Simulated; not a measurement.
# Simulated STM of Au(110)-(3x1)-Na surface alloy, part 2 of 3

Aim: Tersoff-Hamann images and vacuum spectra of Au(110)-(3x1)-Na surface alloy.

Plane-wave DFT, r2SCAN, built-in PAW (the session's first sound run).

So far, work function, upper face (eV): step 2 (relaxation) 3.54.

## Step 3: Band densities for the images

This step: plane-wave DFT, r2SCAN, built-in PAW; Tersoff-Hamann images.

In the Tersoff-Hamann model the current follows the density of the states between the Fermi level and the bias, at the tip's place. That density is a faint tail, so the mesh is dense, empty bands are added and converged tightly, and narrow windows give the spectrum.

The input, input.yaml:

```yaml
crystal:
  lattice:
    - [4.08, 0.0, 0.0]
    - [0.0, 8.6549870017, 0.0]
    - [0.0, 0.0, 23.5499913345]
  atoms:
    - { symbol: Au, position: [0.0, 1.7e-09, 0.3609343154] }
    - { symbol: Au, position: [0.0, 0.3333333317, 0.3609343154] }
    - { symbol: Au, position: [0.0, 0.6666666667, 0.3609343154] }
    - { symbol: Au, position: [0.5, 0.1666666667, 0.4221868999] }
    - { symbol: Au, position: [0.5, 0.5000000017, 0.4221868999] }
    - { symbol: Au, position: [0.5, 0.8333333317, 0.4221868999] }
    - { symbol: Au, position: [0.0, -0.002441821, 0.4830258598] }
    - { symbol: Au, position: [0.0, 0.3357751544, 0.4830258598] }
    - { symbol: Au, position: [0.0, 0.6666666667, 0.4918740865] }
    - { symbol: Au, position: [0.5, 0.1666666667, 0.5488996043] }
    - { symbol: Au, position: [0.5, 0.504778031, 0.5546001493] }
    - { symbol: Au, position: [0.5, 0.8285553023, 0.5546001493] }
    - { symbol: Au, position: [0.0, 0.0026923112, 0.6033673129] }
    - { symbol: Au, position: [0.0, 0.3306410221, 0.6033673129] }
    - { symbol: Na, position: [0.0, 0.6666666667, 0.6306716185] }
kpoints:
  mp_grid: { grid: [14, 8, 1] }
hamiltonian:
  xc: r2scan
scf:
  occupations: { method: fermi_dirac, width: 0.05 }
  convergence: { dr2_threshold: 1.0e-09 }
  n_extra_bands: 30
efield:
  axis: 3
  dipole_correction: true
  ramp_position: 0.97
  ramp_width: 0.06
output:
  band_densities:
    - { e_range: [-0.3, 0] }
    - { e_range: [-1.0, 0] }
    - { e_range: [-2.0, 0] }
    - { e_range: [0, 0.3] }
    - { e_range: [0, 1.0] }
    - { e_range: [0, 2.0] }
    - { e_range: [-2.0, -1.8] }
    - { e_range: [-1.8, -1.6] }
    - { e_range: [-1.6, -1.4] }
    - { e_range: [-1.4, -1.2] }
    - { e_range: [-1.2, -1.0] }
    - { e_range: [-1.0, -0.8] }
    - { e_range: [-0.8, -0.6] }
    - { e_range: [-0.6, -0.4] }
    - { e_range: [-0.4, -0.2] }
    - { e_range: [-0.2, 0.0] }
    - { e_range: [0.0, 0.2] }
    - { e_range: [0.2, 0.4] }
    - { e_range: [0.4, 0.6] }
    - { e_range: [0.6, 0.8] }
    - { e_range: [0.8, 1.0] }
    - { e_range: [1.0, 1.2] }
    - { e_range: [1.2, 1.4] }
    - { e_range: [1.4, 1.6] }
    - { e_range: [1.6, 1.8] }
    - { e_range: [1.8, 2.0] }
  band_residual_tolerance: 0.0001
  dos: { projected: true, e_range: [-5, 4] }
  write_potential: true
  write_density: true
  volumetric_format: npy
```

Started as:

```console
$ dft run input.yaml --threads 4 --pin off --max-ram 12288MiB --backend cpu --events-out ev --progress --plain --runs-dir out
```

Numbers of over 12 decimals in the logs are rounded to 6 here.

Output:

```text
[...]
Crystal: 15 atoms, lattice volume = 831.605 Å³
Basis set: ecut = 500 eV, 21201 PW (Γ), exchange–correlation on 120×256×720 points (64 copies of the dense FFT grid, shifted against one another)
Bands: 168, of which v1, the nominal top of the filled ones, is band 138 counted from 1 (137 counted from 0)
Symmetry: 4 space group operations
[...]
k-points: 40 of 112
[...]
SCF iter   1: F=—  HF=-185774.436197 eV  |F-HF|=—  |Δ(HF+E_count)|=         —  Δρ=8.17e-3  dr2=1.04e0  dr2_τ=5.54e-2  ethr=1.77e-3  p=0.190 e·Å  D=4.14e-2 V/Å  ΔV_dip=-0.98 eV  dr2_dipole=2.09e-1  V_vac-E_F(+/−)=3.82/4.80 eV  ⟨swp⟩=6.9  Hψ=27048  notcnv=0  defer=477
[...]
SCF iter  14: F=-185774.361964 eV  HF=-185774.361964 eV  |F-HF|=2.91e-11  |Δ(HF+E_count)|=  6.69e-10  Δρ=6.31e-8  dr2=2.02e-10  dr2_τ=4.21e-12  ethr=1.00e-12  p=0.280 e·Å  D=6.08e-2 V/Å  ΔV_dip=-1.43 eV  dr2_dipole=1.78e-11  V_vac-E_F(+/−)=3.53/4.97 eV  ⟨swp⟩=8.4  Hψ=20377  notcnv=0
SCF 1 converged in 14 iterations: F = -185774.361964 eV  dr2 = 2.02e-10
[...]
SCF converged after 14 iterations
an eigenvalue changed by more than its tolerance at an iteration that met the thresholds in force, so the SCF went on 2 times, its first undamped step at iteration 11: the last check found none over its tolerance
Free energy (F): -185774.361964 eV
[...]
Internal energy: -185774.325866 eV  (E = F + TS)
E sigma→0 (E₀):  -185774.343915 eV
Entropy (-TS):   -0.036098 eV (-2.407 meV/atom)
Fermi energy:    2.993528 eV
Dipole field:    D = 0.060838 V/Å  (p = 0.279594 e·Å, saw-weighted, corrected)
Work function:   Φ+ = 3.5339 eV   Φ− = 4.9667 eV
[...]
--- Band table (eV; the first three rows and the last of 40) ---
  k-point 0: bands = [... 134 lower, 1.1864, 1.3090, 1.4852, 2.8732, 3.0140, 3.5654, 5.5631, 5.8072, ... 26 higher]
  k-point 1: bands = [... 134 lower, 1.2418, 1.2782, 1.5269, 2.5509, 3.3974, 3.6414, 5.2464, 5.5926, ... 26 higher]
  k-point 2: bands = [... 134 lower, 1.4607, 1.6854, 1.9625, 2.3008, 3.6575, 4.0451, 4.6885, 4.9660, ... 26 higher]
  k-point 39: bands = [... 134 lower, 2.0596, 2.1975, 2.3800, 2.7735, 3.7151, 3.8457, 3.9406, 4.3152, ... 26 higher]
--- Band densities, each state counted as filled ---
  window                                       electrons  max residual (eV)  cut levels
  e_range: [-0.3, 0]                            0.910714             1.1e-6           0
  e_range: [-1, 0]                              3.892857             1.3e-6           0
  e_range: [-2, 0]                             12.267857             1.3e-6           0
  e_range: [0, 0.3]                             1.267857             1.4e-6           0
  e_range: [0, 1]                               4.571429             2.4e-5           0
  e_range: [0, 2]                              10.089286             3.7e-5           0
  e_range: [-2, -1.8]                           3.982143             1.2e-6           0
  e_range: [-1.8, -1.6]                         1.285714             1.1e-6           0
  e_range: [-1.6, -1.4]                         1.017857             1.2e-6           0
  e_range: [-1.4, -1.2]                         1.053571             6.1e-7           0
  e_range: [-1.2, -1]                           1.035714             1.1e-6           0
  e_range: [-1, -0.8]                           0.732143             1.3e-6           0
  e_range: [-0.8, -0.6]                         0.892857             1.3e-6           0
  e_range: [-0.6, -0.4]                         0.750000             8.0e-7           0
  e_range: [-0.4, -0.2]                         0.839286             1.1e-6           0
  e_range: [-0.2, 0]                            0.678571             8.6e-7           0
  e_range: [0, 0.2]                             0.857143             1.4e-6           0
  e_range: [0.2, 0.4]                           0.839286             2.6e-6           0
  e_range: [0.4, 0.6]                           0.982143             2.0e-5           0
  e_range: [0.6, 0.8]                           1.071429             2.4e-5           0
  e_range: [0.8, 1]                             0.821429             2.1e-5           0
  e_range: [1, 1.2]                             1.321429             1.9e-5           0
  e_range: [1.2, 1.4]                           0.982143             3.5e-5           0
  e_range: [1.4, 1.6]                           1.000000             2.7e-5           0
  e_range: [1.6, 1.8]                           0.946429             1.8e-5           0
  e_range: [1.8, 2]                             1.267857             3.7e-5           0
```

The job ended after 5.2 min (4 threads of AMD EPYC 9R14 (Zen 4), shared host; peak memory 9.4 GiB; 20 min of CPU time).

Reading the cycles: dr2 is the Hartree energy of the density residual (eV), the measure of convergence; HF is the Harris–Foulkes estimate of the energy, which meets the free energy F at convergence.

This step gave:

```
energy at zero smearing        : -185774.3439 eV
work function, upper face      : 3.534 eV
work function, lower face      : 4.967 eV
dipole along the normal        : 0.2796 e·Å
decay constant at -0.3 V       : 1.157 Å⁻¹
decay constant at -1 V         : 1.156 Å⁻¹
decay constant at -2 V         : 1.157 Å⁻¹
decay constant at +0.3 V       : 1.131 Å⁻¹
decay constant at +1 V         : 0.8872 Å⁻¹
decay constant at +2 V         : 0.8393 Å⁻¹
step between the vacuum levels : -1.433 eV
```

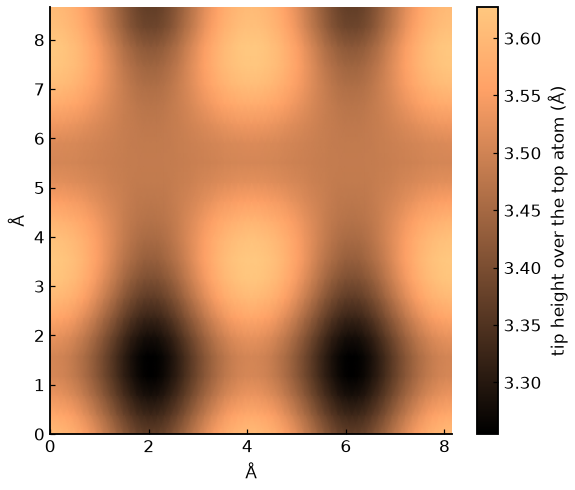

Tip height over the top atom over a1 and a2. Constant current at the density 4.043e-06 e/Å^3, sample bias +0.3 V. The cell is repeated, with its origin at the lower left corner.

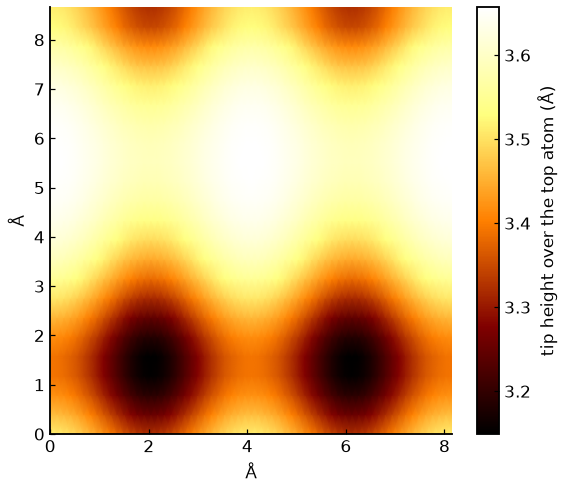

Tip height over the top atom over a1 and a2. Constant current at the density 8.758e-05 e/Å^3, sample bias +1 V. The cell is repeated, with its origin at the lower left corner.

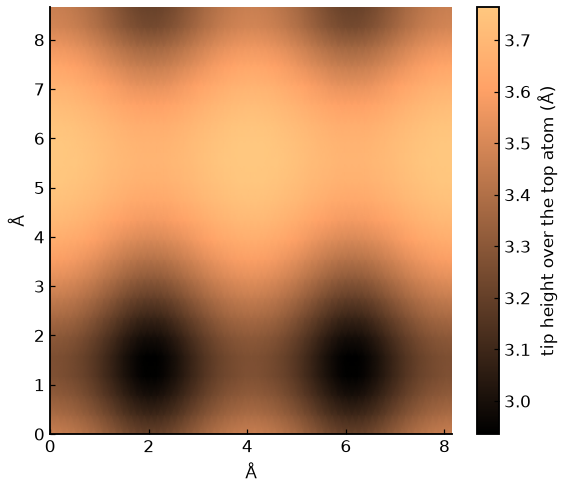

Tip height over the top atom over a1 and a2. Constant current at the density 3.397e-04 e/Å^3, sample bias +2 V. The cell is repeated, with its origin at the lower left corner.

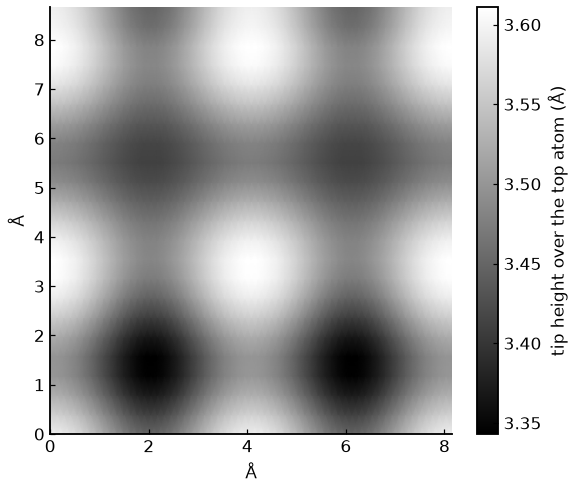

Tip height over the top atom over a1 and a2. Constant current at the density 3.146e-05 e/Å^3, sample bias -2 V. The cell is repeated, with its origin at the lower left corner.

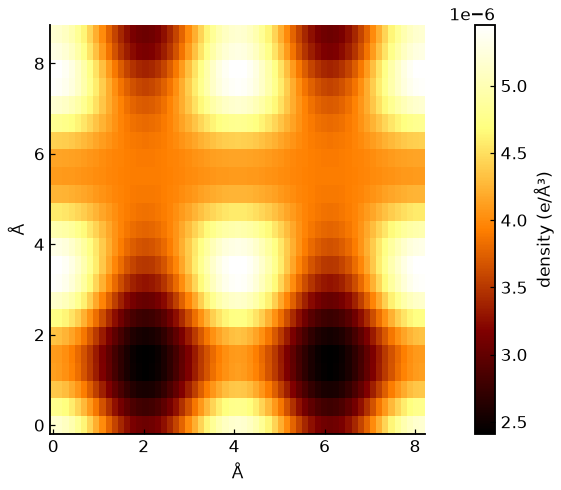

Density over a1 and a2. Constant height 3.5 Å over the top atom, sample bias +0.3 V. The cell is repeated, with its origin at the lower left corner.

Local density of states 4 A over the top atom against energy, zero at the Fermi level; values in e/(Å³ eV):

```tsv
energy (eV)	mean over the cell	over Na (atom 15)	over Au (atom 13)
-1.90	6.2e-7	4.6e-7	9.1e-7
-1.70	5.7e-7	4.4e-7	8.2e-7
-1.50	8.2e-6	8.7e-6	9.3e-6
-1.30	8.4e-6	8.1e-6	9.9e-6
-1.10	7.3e-6	6.2e-6	9.3e-6
-0.90	5.0e-6	4.5e-6	6.0e-6
-0.70	4.6e-6	5.6e-6	4.5e-6
-0.50	4.6e-6	4.3e-6	5.3e-6
-0.30	5.5e-6	6.1e-6	6.3e-6
-0.10	4.9e-6	3.9e-6	6.1e-6
0.10	5.2e-6	5.8e-6	6.5e-6
0.30	4.4e-6	4.3e-6	5.2e-6
0.50	2.0e-5	2.1e-5	2.4e-5
0.70	9.1e-5	1.3e-4	7.9e-5
0.90	6.0e-5	7.9e-5	6.0e-5
1.10	9.2e-5	1.1e-4	9.8e-5
1.30	6.0e-5	7.5e-5	6.9e-5
1.50	1.4e-4	2.4e-4	1.0e-4
1.70	7.8e-5	1.2e-4	6.9e-5
1.90	1.9e-4	3.7e-4	1.3e-4
```

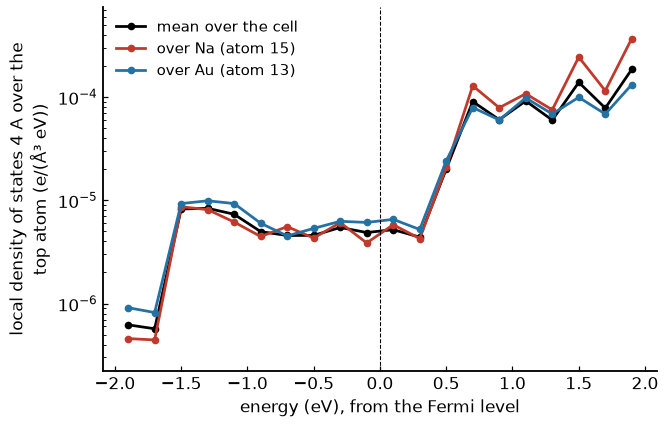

Local density of states 4 A over the top atom against energy.

States from 0 to 2 eV. Table of planar mean of the window's density by height over the top atom:

```tsv
height over the top atom (Å)	planar mean of the window's density (e/Å³)
1.50	0.00746
1.75	0.00528
2.00	0.00367
2.25	0.00252
2.50	0.00171
2.75	0.00116
3.00	7.7e-4
3.25	5.1e-4
3.50	3.4e-4
3.75	2.2e-4
4.00	1.5e-4
4.25	9.6e-5
4.50	6.3e-5
4.75	4.1e-5
5.00	2.7e-5
5.25	1.8e-5
5.50	1.2e-5
5.75	7.5e-6
6.00	4.9e-6
6.25	3.2e-6
6.50	2.1e-6
6.75	1.4e-6
7.00	8.7e-7
```

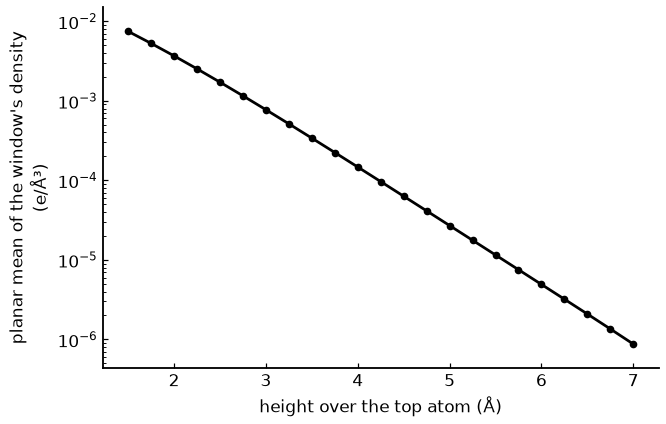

Planar mean of the window's density against height over the top atom.

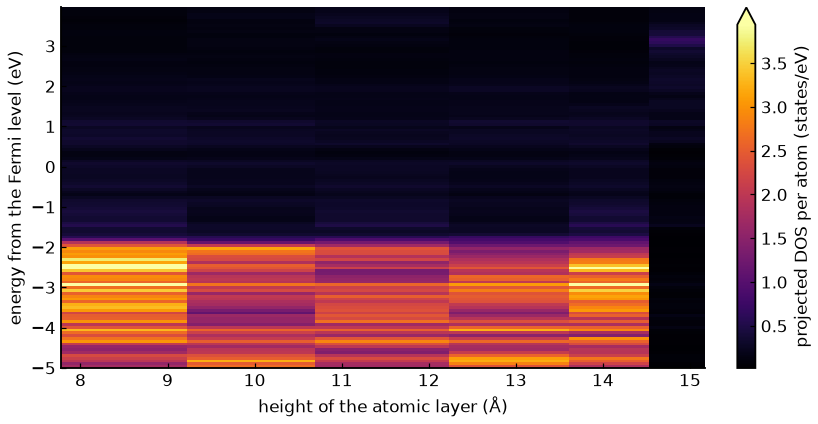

Projected DOS per atom over height of the atomic layer and energy from the Fermi level. Layers: Au3 Au3 Au3 Au3 Au2 Na from below.

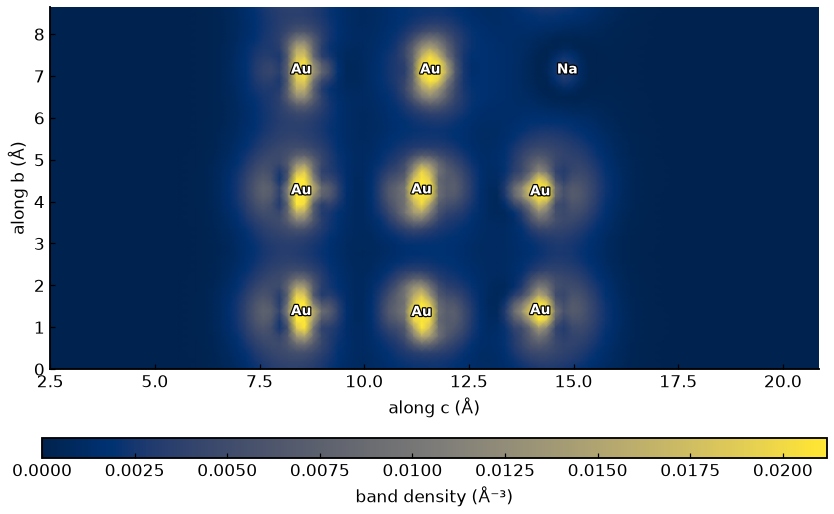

Band density in the cb plane at fractional x = 0.000, with atoms of Au and Na within 0.2 Å of it. The map starts off the cell's origin, so that atoms lie inside it. The far vacuum is left out of the map.

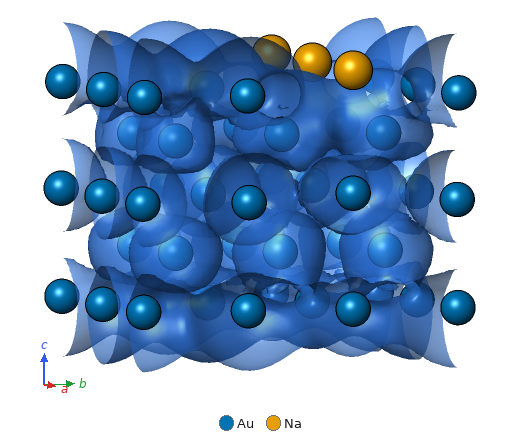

Surface of band density = 0.0022 Å⁻³, which holds about 70 % of the integral of its size. 2×1×1 cells are drawn.

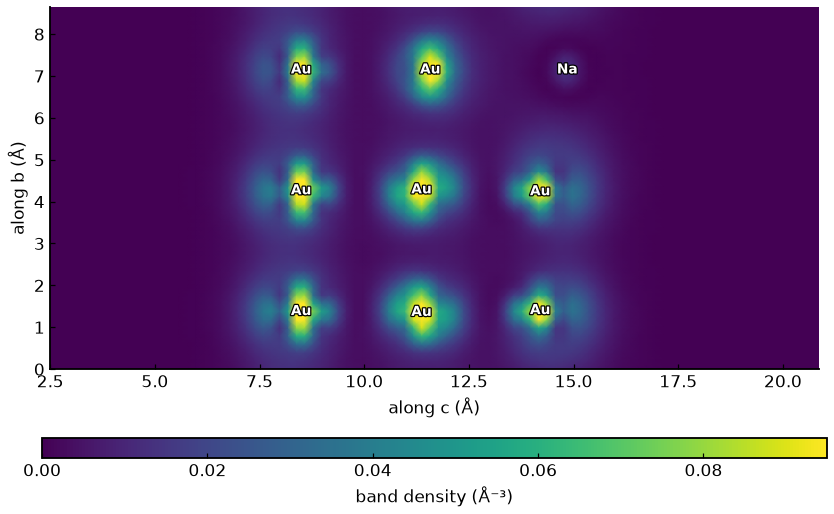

Band density in the cb plane at fractional x = 0.000, with atoms of Au and Na within 0.2 Å of it. The map starts off the cell's origin, so that atoms lie inside it. The far vacuum is left out of the map.

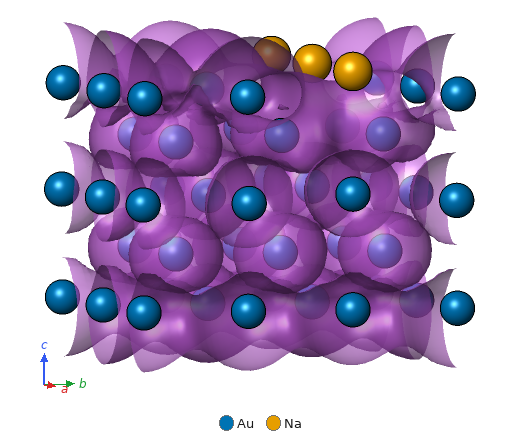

Surface of band density = 0.0091 Å⁻³, which holds about 70 % of the integral of its size. 2×1×1 cells are drawn.

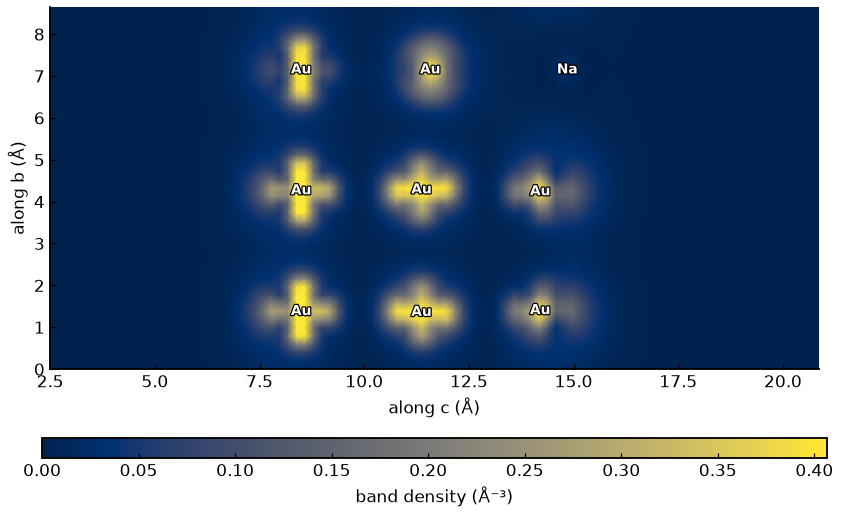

Band density in the cb plane at fractional x = 0.000, with atoms of Au and Na within 0.2 Å of it. The map starts off the cell's origin, so that atoms lie inside it. The far vacuum is left out of the map.

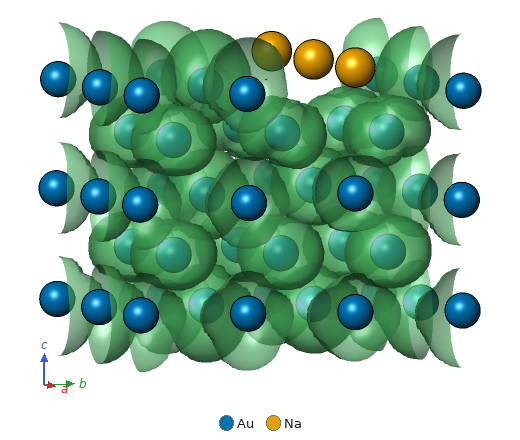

Surface of band density = 0.034 Å⁻³, which holds about 70 % of the integral of its size. 2×1×1 cells are drawn.

By hand: a state at energy E under a flat barrier decays with κ = 0.512 √(barrier in eV) Å⁻¹. For the window at +0.3 V the mean barrier is 3.53 − (+0.15) = 3.38 eV, so κ = 0.94 Å⁻¹ for states at the zone centre; the fit gives 1.13 Å⁻¹. It is larger, as for states with momentum along the surface, which decay faster.

Over the biases and setpoints the corrugation runs from 0.27 to 0.84 Å.

[end of part 2 of 3]

[Logs are printed without paths, hosts, clocks, repeated set-up lines and the standing remarks that a program may print on its own settings, such as how far it seeks lower states.]

[Hosts, paths, dates, database ids (printed as entryN), source tags and the programs' standing remarks are cut or masked in the printed files.]
